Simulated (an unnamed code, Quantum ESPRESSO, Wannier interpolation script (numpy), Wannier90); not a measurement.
# free-standing square Ti monolayer, spacing 2.904 A: intrinsic Hall effects, part 3 of 3

Aim: the intrinsic anomalous Hall and Nernst conductivities of free-standing square Ti monolayer, spacing 2.904 A, and how far they are converged.

Quantum ESPRESSO and Wannier90; PBEsol, plane waves, spinors with spin–orbit coupling; Wannier interpolation.

So far. Step 2 (Self-consistent run): The run ends ferromagnetic, in the typed pattern.

## Step 9: Interpolation on dense meshes

Level of this step: Wannier interpolation of PBEsol plane-wave DFT on spinors with spin-orbit coupling, PseudoDojo norm-conserving fully relativistic potentials; rigid bands, intrinsic parts; majority spin along the axis (Wannier interpolation script (numpy)).

The Berry curvature peaks sharply where spin–orbit coupling splits states near the Fermi energy, so the sum is repeated on finer meshes, and a temperature smooths the occupation step.

A script takes Wannier90's subspace and gauge as they are, with no iterations of its own, and reads the exact spin matrices. Pairs of states closer than 0.02 eV are damped in the spin and orbital sums (the key broadening serves the optics alone). Meshes are rounded to multiples of the Wannier mesh, and the results are averaged over the point group, which imposes its zeros and equalities. The key l_leaves_out drops the listed p shells from the orbital operator. The cell holds 14.0 Å along the normal, vacuum included. Logs give S/cm of that cell; tables and results give the sheet's conductance, and components with a current or field along the normal have no meaning. The axis is that of the majority spin, which the programs print as a positive magnetization.

File berry.in:

```
seed = w
model = wannier90
reduce_mesh = true
fermi_energy = -1.29577
temperature = 100
threads = 2
electrons = 4
moments = 0.000 0.000 1.538
meshes = 55 55 1  120 120 1  180 180 1
outer_window = -5.72 24.44
frozen_window = -5.72 1.7
l_leaves_out = 2  # p shells of the metals
broadening = 0.1
plane = -0.5 -0.5 -0.0  1 0 0  0 1 0
plane_points = 61
node_window = 0.2
node_mesh = 14
```

Launch:

```sh
$ python berry.py berry.in
```

What it wrote:

```text
Wannier interpolation of Berry-phase quantities

 bands 81, functions 18, k-points 25 (5 5 1), neighbours 6
 states in the outer window: 73 to 79; frozen: 10 to 13
 subspace: Omega_I = 20.1777 A^2 [...]; least singular value of the projections 1.55e-01; [...]; share on the trial orbitals 0.9702
 total spread 32.7390 A^2
   n      centre (A)                     spread (A^2)
   1    0.0000    0.0000    7.0000     2.5339
   2    0.0000    0.0000    7.0000     2.5360
   3    0.0000    0.0000    7.0000     3.6265
   4    0.0000    0.0000    7.0000     2.9736
   5    0.0000    0.0000    7.0000     2.7598
   6    0.0000    0.0000    7.0000     2.8993
[...]
sums are averaged over 16 operations of the point group (8 with time reversal)
 Fermi level of the model for 4 electrons at 100 K: -1.3447 eV (-49 meV from the typed one)
 model ready after 1 s

 anomalous Hall conductivity at the Fermi level (S/cm)
   mesh            T = 0: yz          zx          xy    |  T: yz          zx          xy       seconds   points summed
   55   55    1          0.0         0.0         8.5  |         0.0         0.0         8.5       1.2      3025
  120  120    1          0.0         0.0         8.5  |         0.0         0.0         8.5       0.9      2275
  180  180    1          0.0         0.0         8.5  |         0.0         0.0         8.5       1.8      4750
 mesh 55 55 1: spin Hall z:xy x:yz y:zx      -6.9      -0.5      -1.8; orbital     839.3    -133.1     132.3; Nernst   0.000   0.000   0.005
 mesh 120 120 1: spin Hall z:xy x:yz y:zx      -6.9      -0.5      -1.8; orbital     839.9    -133.1     132.4; Nernst   0.000   0.000   0.004
 mesh 180 180 1: spin Hall z:xy x:yz y:zx      -6.9      -0.5      -1.8; orbital     839.5    -133.1     132.3; Nernst   0.000   0.000   0.004
 largest part removed by the averaging on the shifted mesh 55 55 1 (noise of model and mesh): ahc 0, shc 0, ohc 1

 at the Fermi level, T = 100 K: states below 4.000, density of states 1.774 /eV a cell
 anomalous Nernst conductivity yz zx xy (A/(m K)):     0.000     0.000     0.004
 plasma energies xx yy zz (eV):    2.886    2.886    0.000
 spin moment of the model (muB):    0.000    0.000    2.217
 orbital moment about the atoms (muB):   0.0000   0.0000  -0.0260
 spin Hall conductivity ((hbar/e) S/cm); rows current, columns field
   x         0.0        0.0        0.0
             0.0        0.0       -0.5
             0.0        1.8        0.0
   y         0.0        0.0        0.5
             0.0        0.0        0.0
            -1.8        0.0        0.0
   z         0.0       -6.9        0.0
             6.9        0.0        0.0
             0.0        0.0        0.0
 orbital (atom-centred) Hall conductivity ((hbar/e) S/cm); rows current, columns field
   x         0.0        0.0        0.0
             0.0        0.0     -133.1
             0.0     -132.3        0.0
   y         0.0        0.0      133.1
             0.0        0.0        0.0
           132.3        0.0        0.0
   z         0.0      839.5        0.0
          -839.5        0.0        0.0
             0.0        0.0        0.0
[...]
curvature map on 61 x 61 points: largest |Omega| x y z (A^2)        0.0        0.0        0.3

 touching points of neighbouring bands within 0.2 eV: 11 found (0 s; the search isn't exhaustive)
    k (fractional)              lower band  E-EF (eV)  Chern number
   0.4430   0.0817   0.0000        3       0.022 line or unresolved
   0.0817   0.4430   0.0000        3       0.022 line or unresolved
   0.2170  -0.4030   0.0000        3      -0.142 line or unresolved
  -0.4030   0.2170   0.0000        3      -0.142 line or unresolved
  -0.2799  -0.2775   0.0000        4       0.137 line or unresolved
  -0.2645   0.2988   0.0000        4       0.145 line or unresolved
   0.2988  -0.2645   0.0000        4       0.145 line or unresolved
   0.2352   0.4446   0.0000        3      -0.086 line or unresolved
   0.4446   0.2352   0.0000        3      -0.086 line or unresolved
  -0.0841   0.4342   0.0000        3      -0.020 line or unresolved
   0.4342  -0.0841   0.0000        3      -0.020 line or unresolved

 done after 6 s
```

It took 6.7 s on 2 threads of Intel Xeon at 2.70GHz, shared host; peak memory 0.13 GiB.

Counting electrons on the dense mesh moves the Fermi energy by -49 meV from the typed one; the mesh and smearing of the self-consistent run and the miss of the model all enter. All sums of the script use the moved value.

The model follows the run's bands within 1.5 eV of the Fermi energy to 31 meV r.m.s. and 189 meV at worst, inside the 50 and 400 meV that were set as limits.

On the meshes from coarse to fine the Hall conductance at 100 K reads 0.031, 0.031 and 0.031 e²/h. The value is small.

On the meshes from coarse to fine the spin Hall component z:xy at 100 K reads -0.025, -0.025 and -0.025 (hbar/e) e²/h. The value is small.

T = 100 K, mesh [180, 180, 1]. Table of anomalous Hall conductivity, xy by shift of the Fermi energy, zero at the neutral filling:

| shift of the Fermi energy (eV) | anomalous Hall conductivity, xy (e²/h) |
| --- | --- |
| -1.4 | 0.00400 |
| -1.2 | 0.01000 |
| -1.0 | -0.044 |
| -0.8 | 0.035 |
| -0.6 | 2.82 |
| -0.4 | 0.171 |
| -0.2 | 0.051 |
| 0.0 | 0.0310 |
| 0.2 | 0.03 |
| 0.4 | -0.272 |
| 0.6 | -0.685 |
| 0.8 | 0.232 |
| 1.0 | -0.277 |
| 1.2 | -0.888 |
| 1.4 | -0.200 |

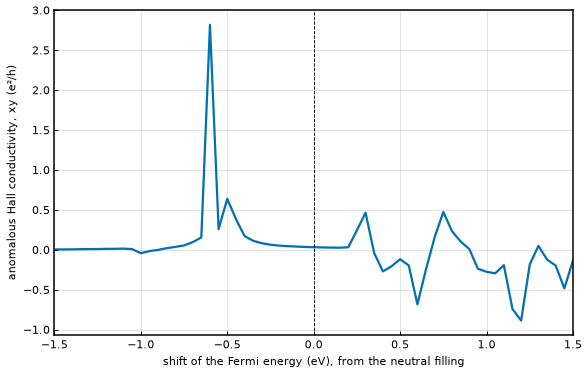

Anomalous Hall conductivity, xy, plotted against shift of the Fermi energy.

T = 100 K, mesh [180, 180, 1]. Table of anomalous Nernst conductivity, xy by shift of the Fermi energy, zero at the neutral filling:

| shift of the Fermi energy (eV) | anomalous Nernst conductivity, xy (nA/K) |
| --- | --- |
| -1.50 | -0.001 |
| -1.25 | -0.003 |
| -1.00 | -0.056 |
| -0.75 | -0.063 |
| -0.50 | -1.38 |
| -0.25 | 0.028 |
| 0.00 | 0.006 |
| 0.25 | -1.78 |
| 0.50 | 0.025 |
| 0.75 | 0.178 |
| 1.00 | -0.025 |
| 1.25 | -0.742 |
| 1.50 | -0.287 |

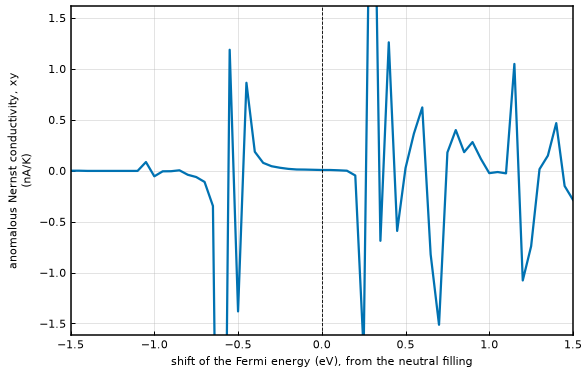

Anomalous Nernst conductivity, xy against shift of the Fermi energy. Below 1 eV the curve runs off the scale.

Bands and moments of 0 K. The anomalous Nernst conductivity, xy by T:

| T (K) | anomalous Nernst conductivity, xy (nA/K) |
| --- | --- |
| 50 | 0.003 |
| 100 | 0.006 |
| 150 | 0.01 |
| 200 | 0.013 |
| 300 | 0.018 |
| 400 | 0.014 |
| 500 | 0 |

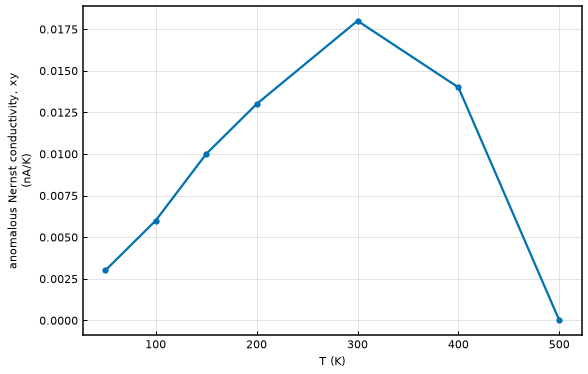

Anomalous Nernst conductivity, xy, plotted against T.

T = 100 K, mesh [180, 180, 1]. Spin Hall conductivity, z:xy against shift of the Fermi energy, zero at the neutral filling:

| shift of the Fermi energy (eV) | spin Hall conductivity, z:xy ((hbar/e) e²/h) |
| --- | --- |
| -1.4 | -0.002 |
| -1.2 | -0.00500 |
| -1.0 | -0.017 |
| -0.8 | -0.027 |
| -0.6 | -0.452 |
| -0.4 | -0.088 |
| -0.2 | -0.031 |
| 0.0 | -0.025 |
| 0.2 | -0.031 |
| 0.4 | 0.028 |
| 0.6 | -0.286 |
| 0.8 | 0.025 |
| 1.0 | 0.085 |
| 1.2 | 0.0440 |
| 1.4 | -0.00900 |

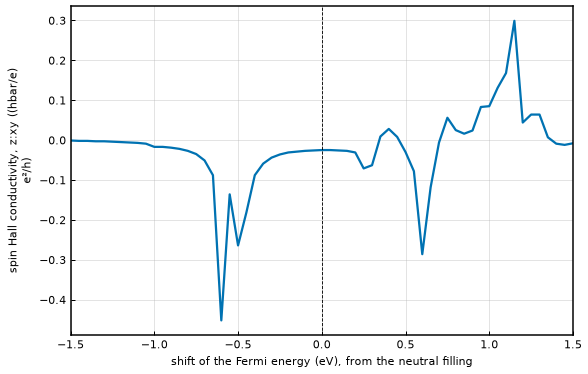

Spin Hall conductivity, z:xy, plotted against shift of the Fermi energy.

## Step 10: Summary of results

| Quantity | Value |
| --- | --- |
| state | ferromagnetic |
| anomalous Hall conductivity at 100 K, σ_xy | 0.031 e²/h |
| anomalous Nernst conductivity at 100 K, α_xy | 0.006 nA/K |
| spin Hall conductivity z:xy (spin:current,field) at 100 K | -0.025 (hbar/e) e²/h |
| Wannier functions | 18, miss along the path 31 meV r.m.s. near the Fermi energy |

At 100 K the intrinsic Hall conductivity of the sheet is 0.031 e²/h. The spin Hall conductivity z:xy is -0.025 (hbar/e) e²/h. A shift of the Fermi energy by ±0.1 eV moves the largest component between 0.026 and 0.039 e²/h. Narrow spikes in the scan can be artefacts of the mesh. The curvature on the map reaches about 0.31 Å². In the results only the spin Hall component with the spin along the moments is given; where spin–orbit splittings are small, it also hangs on the damping of close pairs (0.02 eV here). Only the intrinsic part is computed; wherever there are carriers, scattering adds side-jump and skew parts of either sign. The typed magnetic state was kept; it was not shown to be the lowest, and a real sample may order otherwise. The atoms were not relaxed.

[Logs and program files are shortened in this print: banners, set-up blocks, solver, clock and traceback lines can be left out without a mark of their own.]

[Logs are printed without paths, hosts, clocks, repeated set-up lines and the standing remarks that a program may print on its own settings, such as how far it seeks lower states.]

[Hosts, paths, dates, database ids (printed as entryN), source tags and the programs' standing remarks are cut or masked in the printed files.]

[Where a cell is said to come from a database of computed structures, the database is the Materials Project.]

[Lattice constants of own cells that a recipe calls measured were typed without a cited source.]

[This study's Quantum ESPRESSO runs used version 7.5.]
